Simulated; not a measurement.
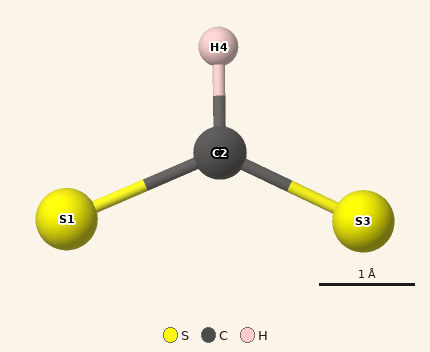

**Figure 1.** The input geometry (ball-and-stick view, seen on its broad side; atoms are numbered from 1 in the order of the input).

# CHS₂ (charge −1): molecular dynamics (part 1 of 3)

The run: molecular dynamics of CHS₂, charge −1, SMILES S=C[S-]. Method and program: RKS r2SCAN-D4/cc-pVDZ.

It belongs to a series of runs on one base structure; here: dynamics from the last frame of an earlier run. Figures and captions count atoms from 1; the log counts them from 0 in places.

The input
```yaml
crystal:
  periodic: [false, false, false]
  atoms:
    - { symbol: S, position_ang: [1.506155, -0.540601, -0.55257] }
    - { symbol: C, position_ang: [-0.040268, 0.008236, 0.080815] }
    - { symbol: S, position_ang: [-1.268052, 0.894978, -0.633442] }
    - { symbol: H, position_ang: [-0.233061, -0.367415, 1.130521] }
total_charge: -1
basis:
  gaussian: { orbitals: cc-pVDZ }
hamiltonian:
  xc: r2scan
  dispersion: d4
md:
  timestep: 0.25
  n_steps: 150
  ensemble: nvt_langevin
  temperature: 300.0
  initial_velocities: maxwell_boltzmann
  seed: 177282
  friction: 0.05
  temperature_schedule:
    - { n_steps: 37, end_temperature: 300.0 }
    - { n_steps: 113, end_temperature: 10.0 }
scf:
  lower_state_search: "off"
```

Hardware: 1 thread of an x86-64 CPU, shared host.

Launch command:
```bash
dft run input.yaml --threads 1 --pin off --max-ram 2048MiB --backend cpu --events-out ev --progress --plain --runs-dir out
```

Log
```
Engine: dft, x86_64-unknown-linux-gnu
Functional definition: r2SCAN
  parameter k0 = 0.174
  parameter k1 = 0.065
  parameter a1 = 4.9479
  exchange = r2scan_x(k0 = k0, k1 = k1, a1 = a1)
  correlation = r2scan_c
these checks for a lower state are left out or cut short: stability, starts, cluster_reference, orbital_swaps, neighbouring_geometries, increment
619 factors; integrals over basis functions are off by at most 2.6e-4 eV
mean field evaluation 1: about -22723.0691 eV, gradient 6.7e0 eV
mean field evaluation 2: about -22722.7280 eV, gradient 1.2e1 eV
mean field evaluation 4: about -22723.2151 eV, gradient 7.1e-1 eV
mean field evaluation 8: about -22723.2106 eV, gradient 1.5e-2 eV
mean field -22723.21064005 eV, -835.0625886765 hartree, gradient 6.1e-6 eV, S^2 0.000000; 0 other end points of the search recorded, 0 dependent functions left out
the calculation of the forces begins
reference -22723.21064621 eV, -835.0625889030 hartree; 20, 20 occupied and 35, 35 virtual orbitals, 619 factors
md step     0: t =     0.00 fs  T =   225.0 K (target 300.0 K)  F+E_penalty+E_count = -22723.23334416 eV  E_kin = 0.116334 eV  (13 SCF iters)
these checks for a lower state are left out or cut short: stability, starts, cluster_reference, orbital_swaps, neighbouring_geometries, increment
619 factors; integrals over basis functions are off by at most 2.7e-4 eV
mean field evaluation 16: about -22723.2122 eV, gradient 2.5e-1 eV
mean field -22723.20652072 eV, -835.0624372937 hartree, gradient 2.6e-6 eV, S^2 0.000000; 0 other end points of the search recorded, 0 dependent functions left out
the calculation of the forces begins
reference -22723.20652688 eV, -835.0624375202 hartree; 20, 20 occupied and 35, 35 virtual orbitals, 619 factors
md step     1: t =     0.25 fs  T =   248.5 K (target 300.0 K)  F+E_penalty+E_count = -22723.22923368 eV  E_kin = 0.128473 eV  (15 SCF iters)
[... from here on the SCF iterations and repeated set-up lines of each step are left out, up to the last step ...]
md step     2: t =     0.50 fs  T =   213.7 K (target 300.0 K)  F+E_penalty+E_count = -22723.22466667 eV  E_kin = 0.110494 eV  (15 SCF iters)
md step     3: t =     0.75 fs  T =   183.1 K (target 300.0 K)  F+E_penalty+E_count = -22723.22009884 eV  E_kin = 0.094664 eV  (15 SCF iters)
md step     4: t =     1.00 fs  T =   195.4 K (target 300.0 K)  F+E_penalty+E_count = -22723.21547994 eV  E_kin = 0.101050 eV  (15 SCF iters)
md step     5: t =     1.25 fs  T =   204.4 K (target 300.0 K)  F+E_penalty+E_count = -22723.21193677 eV  E_kin = 0.105666 eV  (15 SCF iters)
md step     6: t =     1.50 fs  T =   211.6 K (target 300.0 K)  F+E_penalty+E_count = -22723.20980988 eV  E_kin = 0.109391 eV  (15 SCF iters)
md step     7: t =     1.75 fs  T =   208.7 K (target 300.0 K)  F+E_penalty+E_count = -22723.20873055 eV  E_kin = 0.107900 eV  (15 SCF iters)
md step     8: t =     2.00 fs  T =   192.5 K (target 300.0 K)  F+E_penalty+E_count = -22723.20790249 eV  E_kin = 0.099518 eV  (15 SCF iters)
md step     9: t =     2.25 fs  T =   212.4 K (target 300.0 K)  F+E_penalty+E_count = -22723.20667450 eV  E_kin = 0.109822 eV  (15 SCF iters)
md step    10: t =     2.50 fs  T =   222.2 K (target 300.0 K)  F+E_penalty+E_count = -22723.20652440 eV  E_kin = 0.114892 eV  (15 SCF iters)
md step    11: t =     2.75 fs  T =   252.0 K (target 300.0 K)  F+E_penalty+E_count = -22723.20757563 eV  E_kin = 0.130282 eV  (15 SCF iters)
md step    12: t =     3.00 fs  T =   207.3 K (target 300.0 K)  F+E_penalty+E_count = -22723.20978972 eV  E_kin = 0.107173 eV  (15 SCF iters)
md step    13: t =     3.25 fs  T =   226.9 K (target 300.0 K)  F+E_penalty+E_count = -22723.21409989 eV  E_kin = 0.117342 eV  (15 SCF iters)
md step    14: t =     3.50 fs  T =   262.2 K (target 300.0 K)  F+E_penalty+E_count = -22723.22040711 eV  E_kin = 0.135558 eV  (14 SCF iters)
md step    15: t =     3.75 fs  T =   269.9 K (target 300.0 K)  F+E_penalty+E_count = -22723.22749922 eV  E_kin = 0.139540 eV  (15 SCF iters)
md step    16: t =     4.00 fs  T =   289.5 K (target 300.0 K)  F+E_penalty+E_count = -22723.23464878 eV  E_kin = 0.149659 eV  (15 SCF iters)
md step    17: t =     4.25 fs  T =   286.2 K (target 300.0 K)  F+E_penalty+E_count = -22723.24268248 eV  E_kin = 0.147978 eV  (15 SCF iters)
md step    18: t =     4.50 fs  T =   313.6 K (target 300.0 K)  F+E_penalty+E_count = -22723.25069252 eV  E_kin = 0.162136 eV  (15 SCF iters)
md step    19: t =     4.75 fs  T =   299.0 K (target 300.0 K)  F+E_penalty+E_count = -22723.25760103 eV  E_kin = 0.154573 eV  (15 SCF iters)
md step    20: t =     5.00 fs  T =   355.0 K (target 300.0 K)  F+E_penalty+E_count = -22723.26333541 eV  E_kin = 0.183574 eV  (22 SCF iters)
md step    21: t =     5.25 fs  T =   370.0 K (target 300.0 K)  F+E_penalty+E_count = -22723.26742866 eV  E_kin = 0.191293 eV  (22 SCF iters)
md step    22: t =     5.50 fs  T =   349.1 K (target 300.0 K)  F+E_penalty+E_count = -22723.26945478 eV  E_kin = 0.180499 eV  (22 SCF iters)
md step    23: t =     5.75 fs  T =   334.7 K (target 300.0 K)  F+E_penalty+E_count = -22723.26932313 eV  E_kin = 0.173053 eV  (22 SCF iters)
md step    24: t =     6.00 fs  T =   312.4 K (target 300.0 K)  F+E_penalty+E_count = -22723.26748683 eV  E_kin = 0.161517 eV  (22 SCF iters)
md step    25: t =     6.25 fs  T =   317.4 K (target 300.0 K)  F+E_penalty+E_count = -22723.26460793 eV  E_kin = 0.164085 eV  (15 SCF iters)
md step    26: t =     6.50 fs  T =   284.4 K (target 300.0 K)  F+E_penalty+E_count = -22723.26052215 eV  E_kin = 0.147021 eV  (15 SCF iters)
md step    27: t =     6.75 fs  T =   280.0 K (target 300.0 K)  F+E_penalty+E_count = -22723.25474110 eV  E_kin = 0.144777 eV  (15 SCF iters)
md step    28: t =     7.00 fs  T =   256.5 K (target 300.0 K)  F+E_penalty+E_count = -22723.24710097 eV  E_kin = 0.132644 eV  (15 SCF iters)
md step    29: t =     7.25 fs  T =   228.6 K (target 300.0 K)  F+E_penalty+E_count = -22723.23809104 eV  E_kin = 0.118186 eV  (15 SCF iters)
md step    30: t =     7.50 fs  T =   198.7 K (target 300.0 K)  F+E_penalty+E_count = -22723.22946158 eV  E_kin = 0.102756 eV  (15 SCF iters)
md step    31: t =     7.75 fs  T =   178.2 K (target 300.0 K)  F+E_penalty+E_count = -22723.22136720 eV  E_kin = 0.092114 eV  (15 SCF iters)
md step    32: t =     8.00 fs  T =   189.3 K (target 300.0 K)  F+E_penalty+E_count = -22723.21252458 eV  E_kin = 0.097880 eV  (15 SCF iters)
md step    33: t =     8.25 fs  T =   186.1 K (target 300.0 K)  F+E_penalty+E_count = -22723.20365101 eV  E_kin = 0.096199 eV  (15 SCF iters)
md step    34: t =     8.50 fs  T =   209.3 K (target 300.0 K)  F+E_penalty+E_count = -22723.19589122 eV  E_kin = 0.108202 eV  (15 SCF iters)
md step    35: t =     8.75 fs  T =   259.1 K (target 300.0 K)  F+E_penalty+E_count = -22723.19014870 eV  E_kin = 0.133981 eV  (15 SCF iters)
md step    36: t =     9.00 fs  T =   232.8 K (target 300.0 K)  F+E_penalty+E_count = -22723.18765914 eV  E_kin = 0.120385 eV  (15 SCF iters)
md step    37: t =     9.25 fs  T =   196.2 K (target 300.0 K)  F+E_penalty+E_count = -22723.18863270 eV  E_kin = 0.101440 eV  (15 SCF iters)
md step    38: t =     9.50 fs  T =   204.2 K (target 298.7 K)  F+E_penalty+E_count = -22723.19184844 eV  E_kin = 0.105589 eV  (15 SCF iters)
md step    39: t =     9.75 fs  T =   186.2 K (target 296.2 K)  F+E_penalty+E_count = -22723.19602160 eV  E_kin = 0.096260 eV  (15 SCF iters)
md step    40: t =    10.00 fs  T =   197.8 K (target 293.6 K)  F+E_penalty+E_count = -22723.20082253 eV  E_kin = 0.102256 eV  (15 SCF iters)
md step    41: t =    10.25 fs  T =   238.1 K (target 291.0 K)  F+E_penalty+E_count = -22723.20569550 eV  E_kin = 0.123095 eV  (15 SCF iters)
md step    42: t =    10.50 fs  T =   239.3 K (target 288.5 K)  F+E_penalty+E_count = -22723.21026560 eV  E_kin = 0.123707 eV  (15 SCF iters)
md step    43: t =    10.75 fs  T =   256.2 K (target 285.9 K)  F+E_penalty+E_count = -22723.21430910 eV  E_kin = 0.132444 eV  (15 SCF iters)
md step    44: t =    11.00 fs  T =   293.2 K (target 283.3 K)  F+E_penalty+E_count = -22723.21735673 eV  E_kin = 0.151585 eV  (22 SCF iters)
md step    45: t =    11.25 fs  T =   293.8 K (target 280.8 K)  F+E_penalty+E_count = -22723.21921492 eV  E_kin = 0.151888 eV  (22 SCF iters)
md step    46: t =    11.50 fs  T =   247.4 K (target 278.2 K)  F+E_penalty+E_count = -22723.21991654 eV  E_kin = 0.127926 eV  (22 SCF iters)
md step    47: t =    11.75 fs  T =   226.0 K (target 275.6 K)  F+E_penalty+E_count = -22723.21919253 eV  E_kin = 0.116846 eV  (22 SCF iters)
md step    48: t =    12.00 fs  T =   223.0 K (target 273.1 K)  F+E_penalty+E_count = -22723.21668393 eV  E_kin = 0.115310 eV  (22 SCF iters)
md step    49: t =    12.25 fs  T =   234.5 K (target 270.5 K)  F+E_penalty+E_count = -22723.21201717 eV  E_kin = 0.121251 eV  (22 SCF iters)
md step    50: t =    12.50 fs  T =   193.7 K (target 267.9 K)  F+E_penalty+E_count = -22723.20526233 eV  E_kin = 0.100156 eV  (22 SCF iters)
md step    51: t =    12.75 fs  T =   180.3 K (target 265.4 K)  F+E_penalty+E_count = -22723.19759606 eV  E_kin = 0.093212 eV  (15 SCF iters)
md step    52: t =    13.00 fs  T =   160.9 K (target 262.8 K)  F+E_penalty+E_count = -22723.18955004 eV  E_kin = 0.083213 eV  (15 SCF iters)
md step    53: t =    13.25 fs  T =   153.7 K (target 260.2 K)  F+E_penalty+E_count = -22723.18108962 eV  E_kin = 0.079493 eV  (15 SCF iters)
md step    54: t =    13.50 fs  T =   142.0 K (target 257.7 K)  F+E_penalty+E_count = -22723.17274909 eV  E_kin = 0.073436 eV  (15 SCF iters)
md step    55: t =    13.75 fs  T =   130.2 K (target 255.1 K)  F+E_penalty+E_count = -22723.16561084 eV  E_kin = 0.067312 eV  (15 SCF iters)
md step    56: t =    14.00 fs  T =   109.1 K (target 252.5 K)  F+E_penalty+E_count = -22723.16021129 eV  E_kin = 0.056422 eV  (15 SCF iters)
md step    57: t =    14.25 fs  T =   101.4 K (target 250.0 K)  F+E_penalty+E_count = -22723.15752104 eV  E_kin = 0.052447 eV  (15 SCF iters)
md step    58: t =    14.50 fs  T =    93.6 K (target 247.4 K)  F+E_penalty+E_count = -22723.15732673 eV  E_kin = 0.048395 eV  (14 SCF iters)
md step    59: t =    14.75 fs  T =    94.4 K (target 244.8 K)  F+E_penalty+E_count = -22723.15819230 eV  E_kin = 0.048800 eV  (14 SCF iters)
md step    60: t =    15.00 fs  T =   112.9 K (target 242.3 K)  F+E_penalty+E_count = -22723.16065328 eV  E_kin = 0.058394 eV  (14 SCF iters)
md step    61: t =    15.25 fs  T =   100.7 K (target 239.7 K)  F+E_penalty+E_count = -22723.16535678 eV  E_kin = 0.052075 eV  (14 SCF iters)
md step    62: t =    15.50 fs  T =   105.2 K (target 237.1 K)  F+E_penalty+E_count = -22723.17163893 eV  E_kin = 0.054413 eV  (14 SCF iters)
md step    63: t =    15.75 fs  T =   107.2 K (target 234.6 K)  F+E_penalty+E_count = -22723.17880416 eV  E_kin = 0.055412 eV  (15 SCF iters)
md step    64: t =    16.00 fs  T =   139.6 K (target 232.0 K)  F+E_penalty+E_count = -22723.18651105 eV  E_kin = 0.072196 eV  (15 SCF iters)
md step    65: t =    16.25 fs  T =   165.6 K (target 229.4 K)  F+E_penalty+E_count = -22723.19491787 eV  E_kin = 0.085625 eV  (15 SCF iters)
md step    66: t =    16.50 fs  T =   158.6 K (target 226.9 K)  F+E_penalty+E_count = -22723.20334401 eV  E_kin = 0.082011 eV  (15 SCF iters)
md step    67: t =    16.75 fs  T =   158.1 K (target 224.3 K)  F+E_penalty+E_count = -22723.21091420 eV  E_kin = 0.081762 eV  (15 SCF iters)
md step    68: t =    17.00 fs  T =   158.0 K (target 221.7 K)  F+E_penalty+E_count = -22723.21703306 eV  E_kin = 0.081705 eV  (15 SCF iters)
md step    69: t =    17.25 fs  T =   157.4 K (target 219.2 K)  F+E_penalty+E_count = -22723.22114998 eV  E_kin = 0.081356 eV  (15 SCF iters)
md step    70: t =    17.50 fs  T =   150.0 K (target 216.6 K)  F+E_penalty+E_count = -22723.22397349 eV  E_kin = 0.077574 eV  (15 SCF iters)
md step    71: t =    17.75 fs  T =   152.2 K (target 214.0 K)  F+E_penalty+E_count = -22723.22582395 eV  E_kin = 0.078694 eV  (15 SCF iters)
md step    72: t =    18.00 fs  T =   152.7 K (target 211.5 K)  F+E_penalty+E_count = -22723.22650552 eV  E_kin = 0.078963 eV  (15 SCF iters)
md step    73: t =    18.25 fs  T =   149.4 K (target 208.9 K)  F+E_penalty+E_count = -22723.22607022 eV  E_kin = 0.077229 eV  (15 SCF iters)
md step    74: t =    18.50 fs  T =   177.5 K (target 206.3 K)  F+E_penalty+E_count = -22723.22490927 eV  E_kin = 0.091778 eV  (15 SCF iters)
md step    75: t =    18.75 fs  T =   178.6 K (target 203.8 K)  F+E_penalty+E_count = -22723.22325471 eV  E_kin = 0.092323 eV  (15 SCF iters)
md step    76: t =    19.00 fs  T =   162.3 K (target 201.2 K)  F+E_penalty+E_count = -22723.22128166 eV  E_kin = 0.083933 eV  (15 SCF iters)
md step    77: t =    19.25 fs  T =   149.5 K (target 198.6 K)  F+E_penalty+E_count = -22723.21922252 eV  E_kin = 0.077297 eV  (15 SCF iters)
md step    78: t =    19.50 fs  T =   136.8 K (target 196.1 K)  F+E_penalty+E_count = -22723.21700689 eV  E_kin = 0.070711 eV  (15 SCF iters)
md step    79: t =    19.75 fs  T =   126.4 K (target 193.5 K)  F+E_penalty+E_count = -22723.21459302 eV  E_kin = 0.065348 eV  (15 SCF iters)
md step    80: t =    20.00 fs  T =   143.2 K (target 190.9 K)  F+E_penalty+E_count = -22723.21203423 eV  E_kin = 0.074049 eV  (15 SCF iters)
md step    81: t =    20.25 fs  T =   132.8 K (target 188.4 K)  F+E_penalty+E_count = -22723.21012336 eV  E_kin = 0.068664 eV  (15 SCF iters)
md step    82: t =    20.50 fs  T =   150.4 K (target 185.8 K)  F+E_penalty+E_count = -22723.20942492 eV  E_kin = 0.077761 eV  (15 SCF iters)
md step    83: t =    20.75 fs  T =   147.2 K (target 183.2 K)  F+E_penalty+E_count = -22723.21036964 eV  E_kin = 0.076092 eV  (14 SCF iters)
md step    84: t =    21.00 fs  T =   144.1 K (target 180.7 K)  F+E_penalty+E_count = -22723.21397860 eV  E_kin = 0.074499 eV  (15 SCF iters)
md step    85: t =    21.25 fs  T =   159.9 K (target 178.1 K)  F+E_penalty+E_count = -22723.21993571 eV  E_kin = 0.082658 eV  (15 SCF iters)
md step    86: t =    21.50 fs  T =   163.0 K (target 175.5 K)  F+E_penalty+E_count = -22723.22666840 eV  E_kin = 0.084285 eV  (15 SCF iters)
md step    87: t =    21.75 fs  T =   155.3 K (target 173.0 K)  F+E_penalty+E_count = -22723.23348984 eV  E_kin = 0.080301 eV  (15 SCF iters)
md step    88: t =    22.00 fs  T =   160.0 K (target 170.4 K)  F+E_penalty+E_count = -22723.24013943 eV  E_kin = 0.082727 eV  (15 SCF iters)
md step    89: t =    22.25 fs  T =   169.9 K (target 167.8 K)  F+E_penalty+E_count = -22723.24625367 eV  E_kin = 0.087833 eV  (15 SCF iters)
md step    90: t =    22.50 fs  T =   190.1 K (target 165.3 K)  F+E_penalty+E_count = -22723.25209660 eV  E_kin = 0.098276 eV  (15 SCF iters)
md step    91: t =    22.75 fs  T =   224.5 K (target 162.7 K)  F+E_penalty+E_count = -22723.25749558 eV  E_kin = 0.116087 eV  (15 SCF iters)
md step    92: t =    23.00 fs  T =   218.2 K (target 160.1 K)  F+E_penalty+E_count = -22723.26150771 eV  E_kin = 0.112840 eV  (22 SCF iters)
md step    93: t =    23.25 fs  T =   225.7 K (target 157.6 K)  F+E_penalty+E_count = -22723.26380221 eV  E_kin = 0.116705 eV  (15 SCF iters)
md step    94: t =    23.50 fs  T =   245.6 K (target 155.0 K)  F+E_penalty+E_count = -22723.26440880 eV  E_kin = 0.126992 eV  (22 SCF iters)
md step    95: t =    23.75 fs  T =   232.3 K (target 152.4 K)  F+E_penalty+E_count = -22723.26336961 eV  E_kin = 0.120103 eV  (22 SCF iters)
md step    96: t =    24.00 fs  T =   231.8 K (target 149.9 K)  F+E_penalty+E_count = -22723.26087544 eV  E_kin = 0.119870 eV  (15 SCF iters)
md step    97: t =    24.25 fs  T =   211.0 K (target 147.3 K)  F+E_penalty+E_count = -22723.25741959 eV  E_kin = 0.109108 eV  (15 SCF iters)
md step    98: t =    24.50 fs  T =   202.5 K (target 144.7 K)  F+E_penalty+E_count = -22723.25386272 eV  E_kin = 0.104695 eV  (15 SCF iters)
md step    99: t =    24.75 fs  T =   187.4 K (target 142.2 K)  F+E_penalty+E_count = -22723.25040197 eV  E_kin = 0.096885 eV  (15 SCF iters)
md step   100: t =    25.00 fs  T =   185.6 K (target 139.6 K)  F+E_penalty+E_count = -22723.24694091 eV  E_kin = 0.095971 eV  (15 SCF iters)
md step   101: t =    25.25 fs  T =   158.4 K (target 137.0 K)  F+E_penalty+E_count = -22723.24393537 eV  E_kin = 0.081917 eV  (15 SCF iters)
md step   102: t =    25.50 fs  T =   171.0 K (target 134.5 K)  F+E_penalty+E_count = -22723.24121057 eV  E_kin = 0.088411 eV  (15 SCF iters)
md step   103: t =    25.75 fs  T =   168.1 K (target 131.9 K)  F+E_penalty+E_count = -22723.23856580 eV  E_kin = 0.086903 eV  (15 SCF iters)
md step   104: t =    26.00 fs  T =   145.7 K (target 129.3 K)  F+E_penalty+E_count = -22723.23654578 eV  E_kin = 0.075313 eV  (14 SCF iters)
md step   105: t =    26.25 fs  T =   143.9 K (target 126.8 K)  F+E_penalty+E_count = -22723.23570930 eV  E_kin = 0.074427 eV  (14 SCF iters)
md step   106: t =    26.50 fs  T =   145.1 K (target 124.2 K)  F+E_penalty+E_count = -22723.23632078 eV  E_kin = 0.075032 eV  (14 SCF iters)
md step   107: t =    26.75 fs  T =   151.9 K (target 121.6 K)  F+E_penalty+E_count = -22723.23801037 eV  E_kin = 0.078543 eV  (15 SCF iters)
md step   108: t =    27.00 fs  T =   128.2 K (target 119.1 K)  F+E_penalty+E_count = -22723.24006593 eV  E_kin = 0.066265 eV  (15 SCF iters)
md step   109: t =    27.25 fs  T =   119.9 K (target 116.5 K)  F+E_penalty+E_count = -22723.24196149 eV  E_kin = 0.061982 eV  (15 SCF iters)
md step   110: t =    27.50 fs  T =   126.7 K (target 113.9 K)  F+E_penalty+E_count = -22723.24395520 eV  E_kin = 0.065529 eV  (15 SCF iters)
md step   111: t =    27.75 fs  T =   131.7 K (target 111.4 K)  F+E_penalty+E_count = -22723.24615465 eV  E_kin = 0.068091 eV  (15 SCF iters)
md step   112: t =    28.00 fs  T =   135.7 K (target 108.8 K)  F+E_penalty+E_count = -22723.24828309 eV  E_kin = 0.070172 eV  (15 SCF iters)
md step   113: t =    28.25 fs  T =   151.9 K (target 106.2 K)  F+E_penalty+E_count = -22723.24991168 eV  E_kin = 0.078564 eV  (15 SCF iters)
md step   114: t =    28.50 fs  T =   145.4 K (target 103.7 K)  F+E_penalty+E_count = -22723.25078543 eV  E_kin = 0.075202 eV  (15 SCF iters)
md step   115: t =    28.75 fs  T =   145.3 K (target 101.1 K)  F+E_penalty+E_count = -22723.25106416 eV  E_kin = 0.075128 eV  (15 SCF iters)
md step   116: t =    29.00 fs  T =   148.6 K (target 98.5 K)  F+E_penalty+E_count = -22723.25073726 eV  E_kin = 0.076821 eV  (15 SCF iters)
md step   117: t =    29.25 fs  T =   131.1 K (target 96.0 K)  F+E_penalty+E_count = -22723.24975292 eV  E_kin = 0.067771 eV  (15 SCF iters)
md step   118: t =    29.50 fs  T =   138.5 K (target 93.4 K)  F+E_penalty+E_count = -22723.24812046 eV  E_kin = 0.071608 eV  (15 SCF iters)
md step   119: t =    29.75 fs  T =   127.3 K (target 90.8 K)  F+E_penalty+E_count = -22723.24608047 eV  E_kin = 0.065831 eV  (15 SCF iters)
md step   120: t =    30.00 fs  T =   125.2 K (target 88.3 K)  F+E_penalty+E_count = -22723.24388149 eV  E_kin = 0.064759 eV  (15 SCF iters)
md step   121: t =    30.25 fs  T =   125.6 K (target 85.7 K)  F+E_penalty+E_count = -22723.24163709 eV  E_kin = 0.064940 eV  (15 SCF iters)
md step   122: t =    30.50 fs  T =   119.0 K (target 83.1 K)  F+E_penalty+E_count = -22723.23934420 eV  E_kin = 0.061536 eV  (14 SCF iters)
md step   123: t =    30.75 fs  T =   121.0 K (target 80.6 K)  F+E_penalty+E_count = -22723.23710458 eV  E_kin = 0.062572 eV  (14 SCF iters)
md step   124: t =    31.00 fs  T =   125.7 K (target 78.0 K)  F+E_penalty+E_count = -22723.23521352 eV  E_kin = 0.064994 eV  (14 SCF iters)
md step   125: t =    31.25 fs  T =   128.4 K (target 75.4 K)  F+E_penalty+E_count = -22723.23381646 eV  E_kin = 0.066367 eV  (14 SCF iters)
md step   126: t =    31.50 fs  T =   131.5 K (target 72.9 K)  F+E_penalty+E_count = -22723.23288346 eV  E_kin = 0.067993 eV  (14 SCF iters)
md step   127: t =    31.75 fs  T =   123.9 K (target 70.3 K)  F+E_penalty+E_count = -22723.23241200 eV  E_kin = 0.064082 eV  (14 SCF iters)
md step   128: t =    32.00 fs  T =   126.4 K (target 67.7 K)  F+E_penalty+E_count = -22723.23239448 eV  E_kin = 0.065364 eV  (14 SCF iters)
md step   129: t =    32.25 fs  T =   127.4 K (target 65.2 K)  F+E_penalty+E_count = -22723.23279801 eV  E_kin = 0.065870 eV  (14 SCF iters)
md step   130: t =    32.50 fs  T =   119.6 K (target 62.6 K)  F+E_penalty+E_count = -22723.23358748 eV  E_kin = 0.061817 eV  (14 SCF iters)
md step   131: t =    32.75 fs  T =   132.0 K (target 60.0 K)  F+E_penalty+E_count = -22723.23465751 eV  E_kin = 0.068230 eV  (14 SCF iters)
md step   132: t =    33.00 fs  T =   124.0 K (target 57.5 K)  F+E_penalty+E_count = -22723.23601775 eV  E_kin = 0.064106 eV  (14 SCF iters)
```

The r2SCAN-D4/cc-pVDZ dynamics run behind this (4 atoms in its input) took 8.3 min on one thread (processor not recorded). The program was a development build.
